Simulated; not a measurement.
**C$_{16}$H$_{8}$ClCoN$_{8}$ (CoCl tetraazaporphyrin): density, localisation and related maps**

```
atom    x (Å)    y (Å)    z (Å)
   C   4.1779   0.1527  -0.0571
   C   3.9062   1.4911  -0.0583
   C   2.4577   1.6259  -0.0747
   N   1.8544   2.8052  -0.0609
   C   0.5333   2.9008  -0.0738
   C  -0.1558   4.1820  -0.0563
   C  -1.4942   3.9103  -0.0559
   C  -1.6290   2.4618  -0.0736
   N  -2.8082   1.8585  -0.0612
   C  -2.9038   0.5374  -0.0762
   C  -4.1850  -0.1516  -0.0626
   C  -3.9132  -1.4900  -0.0635
   C  -2.4647  -1.6249  -0.0773
   N  -1.8615  -2.8042  -0.0624
   C  -0.5404  -2.8997  -0.0737
   C   0.1486  -4.1810  -0.0541
   C   1.4870  -3.9092  -0.0532
   C   1.6219  -2.4607  -0.0719
   N   2.8011  -1.8575  -0.0579
   C   2.8967  -0.5363  -0.0731
   N   1.8585   0.3786  -0.1109
   N   0.3746  -1.8616  -0.1110
   N  -1.8656  -0.3775  -0.1125
   N  -0.3816   1.8626  -0.1108
   H   5.1393  -0.3720  -0.0485
   H   4.5869   2.3492  -0.0510
   H   0.3690   5.1434  -0.0476
   H  -2.3523   4.5909  -0.0469
   H  -5.1464   0.3732  -0.0556
   H  -4.5939  -2.3482  -0.0576
   H  -0.3762  -5.1423  -0.0446
   H   2.3451  -4.5898  -0.0431
  Co  -0.0036   0.0004   0.0200
  Cl  -0.0042  -0.0007   2.1958
```

Geometry: PBE-D4/def2-SVP.

All numbers below come from RKS PBE0-D4/def2-TZVP.

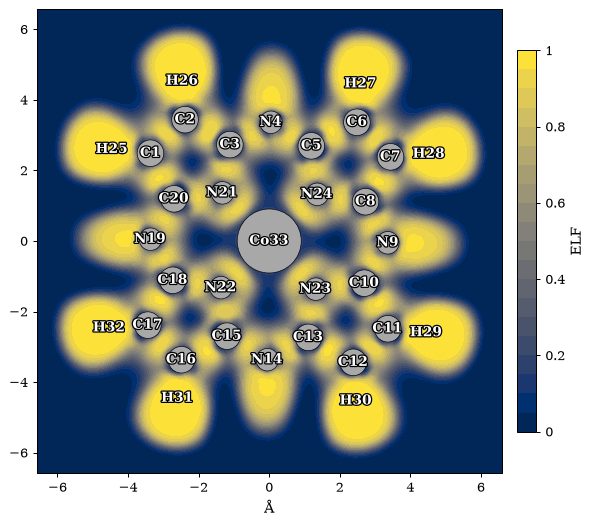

Figure 1. Electron localisation function on the plane of atoms C8, N9 and C10. Grey discs cover the atomic cores.

What does the map show?

The section cuts through C, N, H and Co sites.
C–N (1.32 Å): the ELF peaks at about 0.90 between the atoms (localised, covalent bonding).
C–C (1.37 Å): the ELF peaks at about 0.95 between the atoms; localised, covalent bonding.
Co–N (1.90 Å): the ELF peaks at about 0.95 in the valence shell of N, 0.6 Å from its nucleus, and is about 0.30 at the midpoint.
C–H (1.10 Å): the ELF climbs to about 1 towards the hydrogen, as it does in any bond to H: a covalent bond by its length.
C–N (1.38 Å): the ELF peaks at about 0.90 between the atoms; localised, covalent bonding.
The ELF also peaks beside N14, N9, N19 and N4, away from the bonds: lone-pair regions.

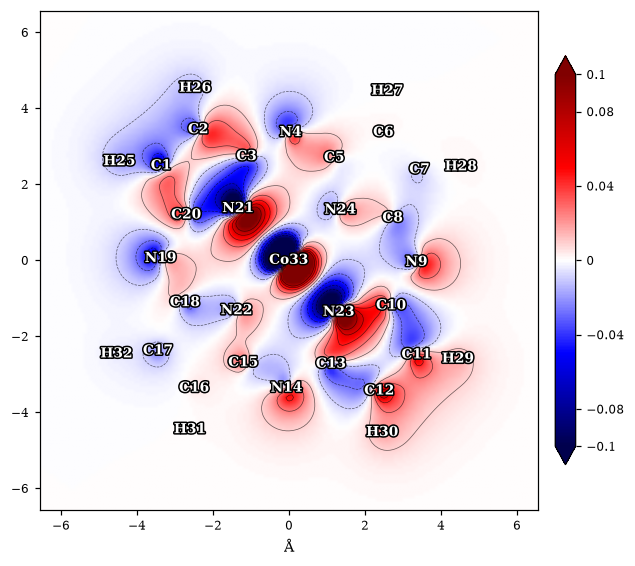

Figure 2. The HOMO−1 on the plane of atoms C8, C7 and H28 (values in Å⁻³ᐟ²; the overall sign is arbitrary).

Describe this orbital and give its energy.

By Hirshfeld shares it lies mainly on Co33 (about 30 %) and Cl34 (about 25 %). It is one of a degenerate set, so its orientation is arbitrary. Its energy is −7.56 eV.

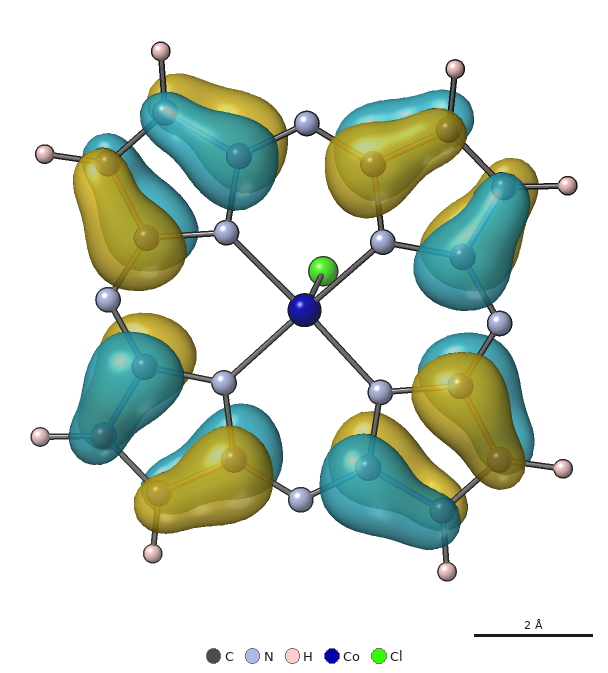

Figure 3. The HOMO at ±0.08 Å⁻³ᐟ² (yellow and cyan are the two phases), seen at a tilt.

What is the character of this orbital?

By Hirshfeld shares it lies mainly on C3 (about 5 %), C5 (about 5 %), C8 (about 5 %), C10 (about 5 %), C13 (about 5 %), C15 (about 5 %), C20 (about 5 %) and C18 (about 5 %). Its energy is −6.31 eV.

Cost: the PBE0-D4/def2-TZVP single point behind this (34 atoms in its input) took 10 s (wall time) on one NVIDIA H100 GPU, with 2 threads of AMD EPYC 7R13. Launch command: `dft run in.yaml --threads 2 --pin off --events-out ev --progress --plain --max-ram 32768MiB --backend cuda --devices 0, --max-vram 18GiB`. The host and GPU were shared, and the program was a development build.
